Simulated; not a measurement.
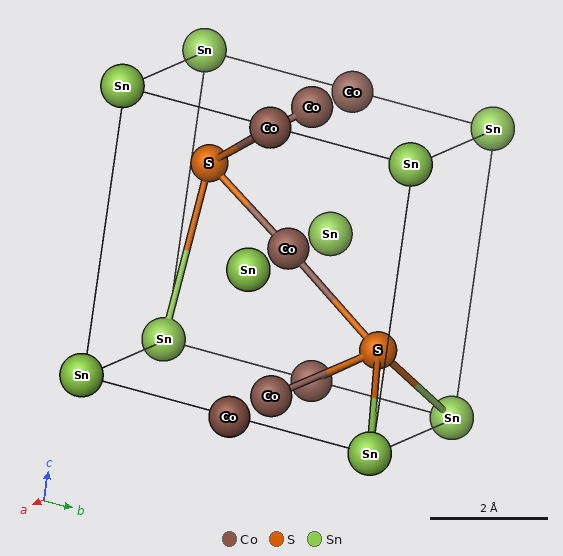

Shown here is a ball-and-stick view of the crystal, taken slightly off an axis. Thin lines show the cell (the run's own, in a reduced setting), with boundary atoms drawn in all their periodic places.

```
CELL_PARAMETERS angstrom
-2.67155 -4.63554 -0.00718
-0.00048 3.08386 -4.37467
5.38271 -0.02287 -0.01558
ATOMIC_POSITIONS crystal
Co 0.99946 0.50544 0.99601
Co 0.51489 0.51074 0.00877
Co 0.52436 0.50064 0.51747
S 0.44067 0.17479 0.71420
S 0.56125 0.85830 0.26755
Sn 0.00093 0.49975 0.50328
Sn 0.99378 0.99023 0.99953
```

Setup: DFT, PAW plane waves, r2SCAN+U; a kinetic-energy cutoff of 500 eV, k-points about 0.36 Å⁻¹ apart, Fermi-Dirac smearing of 0.1 eV, U_eff = 6.19 eV on Co d, collinear spins.

Question: Where do the moments sit, and how are they aligned?

Answer: In the lowest state found: ferromagnetic (within this cell). Site moments: 3 Co +1.5 μB. The net spin moment of the whole cell is 3.8 μB, including what lies between the atoms and on sites without an arrow.

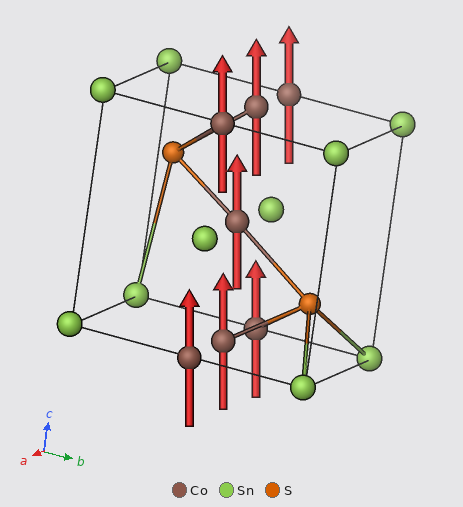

Arrows are the site magnetic moments above 0.25 μB (those induced on non-metal atoms are left out); longer means larger, and red and blue are up and down (without spin-orbit coupling the axis itself is arbitrary).

The picture shows a known structure type with the cell strained and the atoms shaken on purpose; the geometry isn't optimised. The program was used for an electronic-structure calculation on it.

At this level of theory the cell isn't at rest (compressed, at 20 GPa), so its distances can differ from those at equilibrium, the more so the softer the solid, and its magnetic state may change on relaxation.

Time and hardware: the run behind this (7 atoms in its input) took 5.6 min of wall time on one thread (processor not recorded). The program was a development build.
